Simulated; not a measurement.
# Thickness series of a ZrC/MoSe2/Sc junction

Wanted: T(E), the conductance and its decay constant for ZrC/MoSe2/Sc. The lower electrode is ZrC rock salt(111), the upper one Sc hcp(0001); the barrier is MoSe2 3R layers (two layers in the relaxed core). In the first transport cell, after relaxation, the nearest pair of electrode and barrier is Zr–Se at 2.77 Å, along the normal, at the lower face and Sc–Se at 2.73 Å, along the normal, at the upper one. All share a net of side 3.3 Å, which strains the lower electrode by -0.9 %, the upper one by -0.6 % and the barrier by +0.0 %, against typed lattice constants near PBE's. The first steps treat the bulk electrodes alone.

Program: an electronic-structure code. Level of theory: PBE+D3(BJ) DFT, plane waves, PAW files, in the first sound run; inputs show where later runs differ. Results are calculated unless marked as measured.

## Step 1: The structure

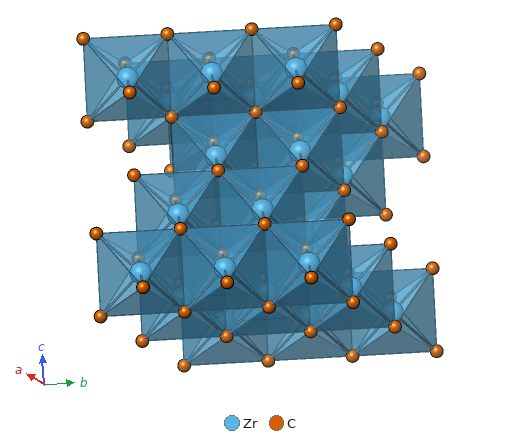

The starting structure, seen from a free direction (zirconium blue, carbon orange). 2×2×1 cells are drawn. Some periodic images of atoms are drawn too.

## Step 2: Layer spacing of the electrode, 6 atoms, electrode ZrC rock salt(111)

The electrode is held to the junction's net and relaxed along the normal; its spacing is used for the ideal lead layers.

File input.yaml:

```yaml
crystal:
  lattice:
    - [3.3, 0.0, 0.0]
    - [-1.65, 2.8578838325, 0.0]
    - [0.0, 0.0, 8.2102095104]
  atoms:
    - { symbol: Zr, position: [0.0, 0.0, 0.0] }
    - { symbol: C, position: [0.3333333333, 0.6666666667, 0.1666666667] }
    - { symbol: Zr, position: [0.6666666667, 0.3333333333, 0.3333333333] }
    - { symbol: C, position: [0.0, 0.0, 0.5] }
    - { symbol: Zr, position: [0.3333333333, 0.6666666667, 0.6666666667] }
    - { symbol: C, position: [0.6666666667, 0.3333333333, 0.8333333333] }
kpoints:
  mp_grid: { grid: [12, 12, 4] }
scf:
  occupations: { method: fermi_dirac, width: 0.1 }
  max_iter: 150
hamiltonian:
  xc: pbe
  dispersion: d3bj
relax:
  f_tol: 0.01
  max_steps: 40
  cell: { fix: [a, b, angles] }
```

Launch:

```sh
> dft run input.yaml --threads 4 --pin off --max-ram 10240MiB --backend cpu --events-out ev --progress --plain --runs-dir out
```

Numbers of over 12 decimals in the logs are rounded to 6 here.

What it wrote:

```text
Engine: dft, aarch64-unknown-linux-gnu
Pseudopotentials: kind: paw
Pseudopotential: Zr, paw, valence charge 12, recommended cutoff 420 eV (normal), Zr.paw
Pseudopotential: C, paw, valence charge 4, recommended cutoff 420 eV (normal), C.paw
Functional definition: PBE
  parameter kappa = 0.804
  parameter beta = 0.066725
  exchange = pbe_x(kappa = kappa, mu = beta*pi^2/3)
  correlation = pbe_c(beta = beta)
Crystal: 6 atoms, lattice volume = 77.431 Å³
Basis set: ecut = 420 eV, 1515 PW (Γ), exchange–correlation on 48×48×120 points (8 copies of the dense FFT grid, shifted against one another)
Bands: 30, of which v1, the nominal top of the filled ones, is band 24 counted from 1 (23 counted from 0)
Symmetry: 36 space group operations
Space group: R-3m (ITA 166), of the structure as read, at distance tolerance 4.3e-5 Å
k-points: 69 of 576
Non-local potential: Zr, projectors of the file, l = 0: 3, l = 1: 2, l = 2: 2, l = 3: 2
Non-local potential: C, projectors of the file, l = 0: 2, l = 1: 2, l = 2: 1
PAW form: soft (Blöchl's): semilocal exchange-correlation on the pseudo side does not see the compensation charge
PAW one-centre angular grid: Zr, 590 points (default); XC on 64 Gauss nodes
PAW one-centre angular grid: C, 110 points (default); XC on 64 Gauss nodes
Initial density: superposition of atomic densities (neutral atoms: chi_scale 0, normalization atom), corrected by the library's trained network
Initial wavefunctions: pseudopotential atomic-orbital guess
Functional: x = pbe(κ = 0.804, μ = 0.219515), c = pbe(β = 0.066725)
SCF iter   1: F=—  HF=-13311.897876 eV  |F-HF|=—  |Δ(HF+E_count)|=         —  Δρ=1.21e-3  dr2=9.18e-4  ethr=1.77e-3  ⟨swp⟩=4.3  Hψ=8025  notcnv=0
preconditioner: auto → Kerker (q_TF=auto, 2.519 Å⁻¹)  [metal: Δε(μ)=0.061 eV  Ē_g=16.642 eV  σ=0.100 eV  W_gap=0.15  n_scr=24 (ndim 8)  ℏωp=27.3 eV  f_vac=0.000  D(μ)=0.89/eV (n_scr^D=2)]
SCF iter   2: F=—  HF=-13311.896192 eV  |F-HF|=—  |Δ(HF+E_count)|=   1.68e-3  Δρ=5.32e-4  dr2=7.27e-5  ethr=1.91e-6  ⟨swp⟩=2.0  Hψ=4262  notcnv=0
SCF iter   3: F=—  HF=-13311.896267 eV  |F-HF|=—  |Δ(HF+E_count)|=   7.49e-5  Δρ=2.21e-4  dr2=1.22e-5  ethr=1.52e-7  ⟨swp⟩=2.1  Hψ=2519  notcnv=0
SCF iter   4: F=—  HF=-13311.896279 eV  |F-HF|=—  |Δ(HF+E_count)|=   1.22e-5  Δρ=2.64e-5  dr2=4.60e-7  ethr=2.54e-8  ⟨swp⟩=2.6  Hψ=3333  notcnv=0
iter 5 did not close the SCF: its close was put off for the readings that it lacked (scf_convergence_deferred on its scf_iter line)
SCF iter   5: F=-13311.896279 eV  HF=-13311.896279 eV  |F-HF|=9.04e-9  |Δ(HF+E_count)|=  5.07e-10  Δρ=8.51e-6  dr2=4.12e-8  ethr=9.58e-10  ⟨swp⟩=2.0  Hψ=2851  notcnv=0
SCF iter   6: F=-13311.896279 eV  HF=-13311.896279 eV  |F-HF|=1.38e-10  |Δ(HF+E_count)|=   1.46e-8  Δρ=1.75e-6  dr2=1.24e-9  ethr=8.57e-11  ⟨swp⟩=2.0  Hψ=6670  notcnv=0
SCF 1 converged in 6 iterations: F = -13311.896279 eV  dr2 = 1.24e-9
  greatest PAW one-centre occupation: 0.996 electrons in one spin orbital (limit 2), on the Zr atom at site 4 (counted from 0), in its partial waves of l = 0
relax step   1: F+E_penalty+E_count = -13311.89627879 eV  Δ(F+E_penalty+E_count) = +0.000e0 eV  max|allowed force component| = 3.863e-26 eV/Å  Δτ_max = 0.0000 Å  P = -2.636 GPa  Ω = 77.431 Å³  fix = [a, b, alpha, beta, gamma]  reactions: a -1.006, b -1.006 GPa  (6 SCF iters, dr2 threshold 1.00e-7 eV, accepted)
Crystal: 6 atoms, lattice volume = 74.728 Å³
Basis set: ecut = 420 eV, 1503 PW (Γ), exchange–correlation on 48×48×120 points (8 copies of the dense FFT grid, shifted against one another)
Initial density: handed on by an earlier stage of this run
Initial wavefunctions: those handed on with the density
iter 1 solved again at ethr=6.03e-5 eV; its pass at ethr=3.10e-3 eV (dr2=2.90e-2 eV) is discarded
SCF iter   1: F=—  HF=-13311.873297 eV  |F-HF|=—  |Δ(HF+E_count)|=         —  Δρ=5.85e-3  dr2=2.95e-2  ethr=6.03e-5  ⟨swp⟩=1.3  Hψ=12072  notcnv=0
preconditioner: auto → Kerker (q_TF=auto, 2.534 Å⁻¹)  [metal: Δε(μ)=0.012 eV  Ē_g=16.726 eV  σ=0.100 eV  W_gap=0.03  n_scr=24 (ndim 8)  ℏωp=27.8 eV  f_vac=0.000  D(μ)=0.91/eV (n_scr^D=2)]
SCF iter   2: F=—  HF=-13311.866960 eV  |F-HF|=—  |Δ(HF+E_count)|=   6.34e-3  Δρ=1.79e-3  dr2=1.84e-3  ethr=6.03e-5  ⟨swp⟩=2.0  Hψ=2891  notcnv=0
SCF iter   3: F=—  HF=-13311.866662 eV  |F-HF|=—  |Δ(HF+E_count)|=   2.98e-4  Δρ=7.45e-4  dr2=2.87e-4  ethr=3.84e-6  ⟨swp⟩=2.2  Hψ=2670  notcnv=0
SCF iter   4: F=—  HF=-13311.866623 eV  |F-HF|=—  |Δ(HF+E_count)|=   3.91e-5  Δρ=9.53e-5  dr2=5.65e-6  ethr=5.98e-7  ⟨swp⟩=3.0  Hψ=3916  notcnv=0
SCF iter   5: F=-13311.866623 eV  HF=-13311.866623 eV  |F-HF|=2.25e-8  |Δ(HF+E_count)|=   6.68e-7  Δρ=1.78e-5  dr2=1.80e-7  ethr=1.25e-9  ⟨swp⟩=4.2  Hψ=7368  notcnv=0
SCF 2 converged in 5 iterations: F = -13311.866623 eV  dr2 = 1.80e-7
relax step   2: F+E_penalty+E_count = -13311.86662327 eV  Δ(F+E_penalty+E_count) = +2.966e-2 eV  max|allowed force component| = 8.717e-27 eV/Å  Δτ_max = 0.0000 Å  P = +5.893 GPa  Ω = 74.728 Å³  energy of the carried Pulay correction = +3.438e-3 eV  fix = [a, b, alpha, beta, gamma]  (5 SCF iters, dr2 threshold 6.00e-7 eV, rejected (line search))
Crystal: 6 atoms, lattice volume = 76.432 Å³
iter 1 solved again at ethr=2.39e-5 eV; its pass at ethr=3.10e-3 eV (dr2=1.15e-2 eV) is discarded
SCF iter   1: F=—  HF=-13311.919405 eV  |F-HF|=—  |Δ(HF+E_count)|=         —  Δρ=3.80e-3  dr2=1.30e-2  ethr=2.39e-5  ⟨swp⟩=1.7  Hψ=11205  notcnv=0
preconditioner: auto → Kerker (q_TF=auto, 2.525 Å⁻¹)  [metal: Δε(μ)=0.072 eV  Ē_g=16.667 eV  σ=0.100 eV  W_gap=0.18  n_scr=24 (ndim 8)  ℏωp=27.5 eV  f_vac=0.000  D(μ)=0.92/eV (n_scr^D=2)]
SCF iter   2: F=—  HF=-13311.916670 eV  |F-HF|=—  |Δ(HF+E_count)|=   2.74e-3  Δρ=1.13e-3  dr2=7.38e-4  ethr=2.39e-5  ⟨swp⟩=2.0  Hψ=2891  notcnv=0
SCF iter   3: F=—  HF=-13311.916558 eV  |F-HF|=—  |Δ(HF+E_count)|=   1.12e-4  Δρ=4.92e-4  dr2=1.30e-4  ethr=1.54e-6  ⟨swp⟩=2.2  Hψ=2687  notcnv=0
SCF iter   4: F=—  HF=-13311.916544 eV  |F-HF|=—  |Δ(HF+E_count)|=   1.39e-5  Δρ=5.85e-5  dr2=2.03e-6  ethr=2.71e-7  ⟨swp⟩=3.0  Hψ=3959  notcnv=0
SCF iter   5: F=—  HF=-13311.916544 eV  |F-HF|=—  |Δ(HF+E_count)|=   1.75e-7  Δρ=9.07e-6  dr2=4.03e-8  ethr=4.23e-9  ⟨swp⟩=2.5  Hψ=2921  notcnv=0
SCF iter   6: F=—  HF=-13311.916544 eV  |F-HF|=—  |Δ(HF+E_count)|=   1.71e-8  Δρ=2.17e-6  dr2=2.69e-9  ethr=8.39e-11  ⟨swp⟩=2.8  Hψ=3666  notcnv=0
SCF iter   7: F=-13311.916544 eV  HF=-13311.916544 eV  |F-HF|=3.27e-11  |Δ(HF+E_count)|=  7.68e-10  Δρ=2.74e-7  dr2=2.91e-11  ethr=1.00e-12  ⟨swp⟩=3.0  Hψ=8998  notcnv=0
SCF 3 converged in 7 iterations: F = -13311.916544 eV  dr2 = 2.91e-11
relax step   3: F+E_penalty+E_count = -13311.91654424 eV  Δ(F+E_penalty+E_count) = -2.027e-2 eV  max|allowed force component| = 1.240e-28 eV/Å  Δτ_max = 0.0000 Å  P = +0.347 GPa  Ω = 76.432 Å³  energy of the carried Pulay correction = +1.257e-3 eV  fix = [a, b, alpha, beta, gamma]  reactions: a +0.603, b +0.603 GPa  (7 SCF iters, accepted)
[...]
relax step   4: F+E_penalty+E_count = -13311.91659605 eV  Δ(F+E_penalty+E_count) = -5.181e-5 eV  max|allowed force component| = 1.830e-27 eV/Å  Δτ_max = 0.0000 Å  P = +0.436 GPa  Ω = 76.403 Å³  energy of the carried Pulay correction = +1.293e-3 eV  fix = [a, b, alpha, beta, gamma]  reactions: a +0.653, b +0.653 GPa  (3 SCF iters, dr2 threshold 6.98e-8 eV, accepted)
Initial wavefunctions: pseudopotential atomic-orbital guess (no wavefunctions were taken with the density)
iter 1 solved again at ethr=4.28e-8 eV; its pass at ethr=3.10e-3 eV (dr2=2.05e-5 eV) is discarded
SCF iter   1: F=—  HF=-13311.915443 eV  |F-HF|=—  |Δ(HF+E_count)|=         —  Δρ=5.21e-5  dr2=3.30e-7  ethr=4.28e-8  ⟨swp⟩=3.4  Hψ=13678  notcnv=0
preconditioner: auto → Kerker (q_TF=auto, 2.525 Å⁻¹)  [metal: Δε(μ)=0.066 eV  Ē_g=16.673 eV  σ=0.100 eV  W_gap=0.16  n_scr=24 (ndim 8)  ℏωp=27.5 eV  f_vac=0.000  D(μ)=0.91/eV (n_scr^D=2)]
SCF iter   2: F=—  HF=-13311.915444 eV  |F-HF|=—  |Δ(HF+E_count)|=   8.47e-7  Δρ=2.77e-5  dr2=7.66e-8  ethr=6.87e-10  ⟨swp⟩=2.0  Hψ=2900  notcnv=0
SCF iter   3: F=—  HF=-13311.915444 eV  |F-HF|=—  |Δ(HF+E_count)|=   2.88e-7  Δρ=5.11e-6  dr2=3.90e-9  ethr=1.60e-10  ⟨swp⟩=2.0  Hψ=2862  notcnv=0
SCF iter   4: F=—  HF=-13311.915444 eV  |F-HF|=—  |Δ(HF+E_count)|=   8.14e-9  Δρ=5.81e-7  dr2=1.71e-10  ethr=8.13e-12  ⟨swp⟩=2.0  Hψ=2897  notcnv=0
SCF iter   5: F=-13311.915444 eV  HF=-13311.915444 eV  |F-HF|=3.64e-12  |Δ(HF+E_count)|=  5.46e-11  Δρ=7.84e-8  dr2=2.79e-12  ethr=1.00e-12  ⟨swp⟩=4.0  Hψ=7300  notcnv=0
SCF 5 converged in 5 iterations: F = -13311.915444 eV  dr2 = 2.79e-12
relax step   5: F+E_penalty+E_count = -13311.91544402 eV  Δ(F+E_penalty+E_count) = +1.152e-3 eV  max|allowed force component| = 9.526e-28 eV/Å  Δτ_max = 0.0000 Å  P = +0.413 GPa  Ω = 76.403 Å³  fix = [a, b, alpha, beta, gamma]  reactions: a +0.640, b +0.640 GPa  stress off target by 3.93e-2 GPa on what of the cell is left free  SCF on the basis re-selected at this cell (its energy is not comparable with the rows above)  (5 SCF iters)
basis re-selected at this cell: Δ(F+E_penalty+E_count) = +1.152e-3 eV, ΔP = -0.023 GPa vs the last step (what re-selecting the basis moved, of the pressure what is left beyond the Pulay correction that the steps carried, after the strain that the cell walked since its last selection, with what the two solves' SCF thresholds leave and, on support functions, any second-order correction that the steps lacked; it is no m [...]
SCF converged after 5 iterations
Free energy (F): -13311.915444 eV
Harris-Foulkes:  -13311.915444 eV  (|F-HF|=3.64e-12)
Internal energy: -13311.884774 eV  (E = F + TS)
E sigma→0 (E₀):  -13311.900109 eV
Entropy (-TS):   -0.030670 eV (-5.112 meV/atom)
Fermi energy:    15.208513 eV
--- Per-component energies (eV) ---
  E_band       = -129.698456
  E_kinetic    = 1271.846277
  E_local      = -1754.470165  (includes V_loc(G=0)·N_el)
  E_nonlocal   = 313.558220
  E_hartree    = 528.035939
  E_xc         = -635.635383
  E_vxc        = -760.118305  (∫ρ·V_xc dr)
  E_paw        = -9156.289283  (= ΣΔE_a)
  E_vpaw       = -256.586421  (= ΣTr[D̂ρ^β])
  E_aug_tail   = 0.000090  (compensation charges beyond the density's cutoff)
  E_ewald      = -3876.482873
  E_disp       = -2.447596  (pairwise vdW)
  E_smearing   = -0.030670  (= −TS)
  E_closure    = 0.000000  (closes the sum)
  Σ components = -13311.915444   (vs F -13311.915444, Δ=0.00e0)
--- Forces (eV/Å), atoms counted from 1 ---
  atom   1  Zr    -0.00000000     0.00000000    -0.00000000
  atom   2  C     -0.00000000     0.00000000     0.00000000
  atom   3  Zr    -0.00000000    -0.00000000     0.00000000
  atom   4  C      0.00000000     0.00000000     0.00000000
  atom   5  Zr     0.00000000     0.00000000    -0.00000000
  atom   6  C      0.00000000     0.00000000     0.00000000
  max |Σ_I F_I| component: 2.90e-27 eV/Å
--- Stress (GPa, compression-positive) ---
        0.639629      -0.000000      -0.000000
        0.000000       0.639629       0.000000
        0.000000       0.000000      -0.039315
  P = ⅓ Tr σ = 0.4133 GPa (4.133 kbar)
--- Relaxed structure (4 steps of the walk, 3 accepted, 1 SCFs on fresh bases) ---
  F+E_penalty+E_count = -13311.91544402 eV   max|allowed force component| = 9.526e-28 eV/Å   (the final SCF, on the basis selected at the relaxed cell)
  cell:  # Å, volume = 76.4025 Å³
    - [3.300000, 0, 0]
    - [-1.650000, 2.857884, 0]
    - [0, 0, 8.101199]
  atoms:
    - { symbol: Zr, position: [0, 0, 0] }
    - { symbol: C, position: [0.333333, 0.666667, 0.166667] }
    - { symbol: Zr, position: [0.666667, 0.333333, 0.333333] }
    - { symbol: C, position: [0, 0, 0.500000] }
    - { symbol: Zr, position: [0.333333, 0.666667, 0.666667] }
    - { symbol: C, position: [0.666667, 0.333333, 0.833333] }
```

Run time: 7.4 s. Hardware: 4 threads of Arm Neoverse V2, shared host; peak memory 0.55 GiB; 28 s of CPU time.

The steps of the relaxation:

```
step  energy less that of the first step (eV)  largest force component (eV/Å)  pressure (GPa)  volume (Å³)
   1                                   0.0000                          0.0000           -2.64        77.43
   2                                   0.0297                          0.0000            5.89        74.73
   3                                  -0.0203                          0.0000            0.35        76.43
   4                                  -0.0203                          0.0000            0.44        76.40
  5*                                  -0.0192                          0.0000            0.41        76.40
```

Relaxation steps marked * repeat the geometry before them on a plane-wave basis chosen anew for their cell, so energy and pressure can jump there. Relaxation step 2 was tried and not accepted.

The run keeps the 36 symmetry operations that it works with, so distortions that break them were not tested.

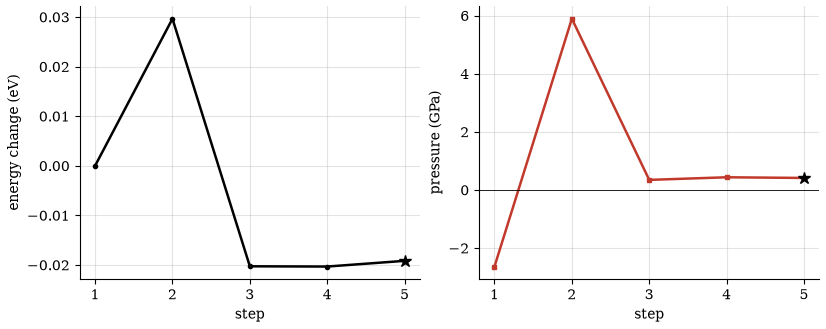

Energy and pressure along the relaxation. Stars mark steps on a basis chosen anew.

```
     cell as run  before  after  change
           a (Å)   3.300  3.300  +0.0 %
           b (Å)   3.300  3.300  +0.0 %
           c (Å)   8.210  8.101  -1.3 %
volume (Å³/atom)   12.91  12.73  -1.3 %
```

Final coordinates:

```xyz
6
Lattice="3.3000 0.0000 0.0000 -1.6500 2.8579 0.0000 0.0000 0.0000 8.1012" Properties=species:S:1:pos:R:3 pbc="T T T"
Zr    0.0000    0.0000    0.0000
C     0.0000    1.9053    1.3502
Zr    1.6500    0.9526    2.7004
C     0.0000    0.0000    4.0506
Zr    0.0000    1.9053    5.4008
C     1.6500    0.9526    6.7510
```

This step gave:

| Property | Result |
| --- | --- |
| free energy | -13311.9154 eV |
| Fermi energy | 15.21 eV |
| pressure | 0.4133 GPa |

The cell shrank by 1.3 % in volume.

(Continued in part 2 of 5.)

[Logs are printed without paths, hosts, clocks, repeated set-up lines and the standing remarks that a program may print on its own settings, such as how far it seeks lower states.]

[Hosts, paths, dates, database ids (printed as entryN), source tags and the programs' standing remarks are cut or masked in the printed files.]
